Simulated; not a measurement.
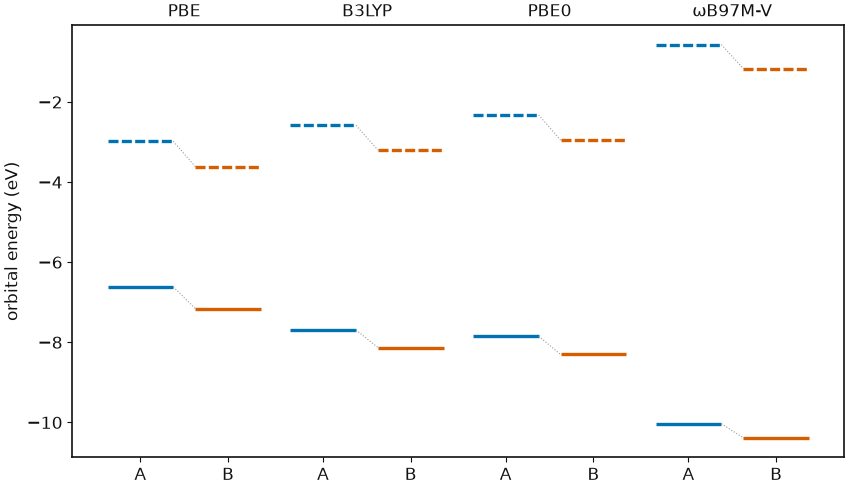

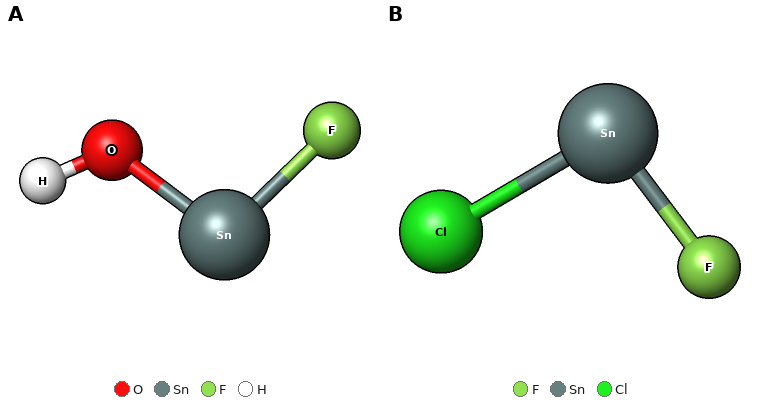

One change: A, SnHOF (SMILES [OH][Sn][F]), becomes B, SnClF (SMILES [F][Sn][Cl]). OH on Sn is replaced by Cl. HOMO (solid) and LUMO (dashed) computed in def2-TZVPP at PBE0-D4/def2-TZVP geometries, both minima by their frequencies, gas phase.

Question: What does the change do to HOMO and LUMO?

Answer: PBE: the HOMO falls by 0.54 eV, the LUMO falls by 0.63 eV, and the separation goes from 3.64 to 3.54 eV. B3LYP: the HOMO falls by 0.44 eV, the LUMO falls by 0.62 eV, and the separation goes from 5.11 to 4.93 eV. PBE0: the HOMO falls by 0.45 eV, the LUMO falls by 0.63 eV, and the separation goes from 5.52 to 5.35 eV. ωB97M-V: the HOMO falls by 0.35 eV, the LUMO falls by 0.60 eV, and the separation goes from 9.47 to 9.22 eV.

Question: Do the functionals agree on the effect?

Answer: They agree on the direction for both levels; the HOMO shift lies between −0.54 and −0.35 eV and the LUMO shift between −0.63 and −0.60 eV, while the separations themselves differ by up to 5.8 eV between functionals.

Note: core potentials past krypton; spin-orbit coupling is left out, and with Sn it can shift these values.
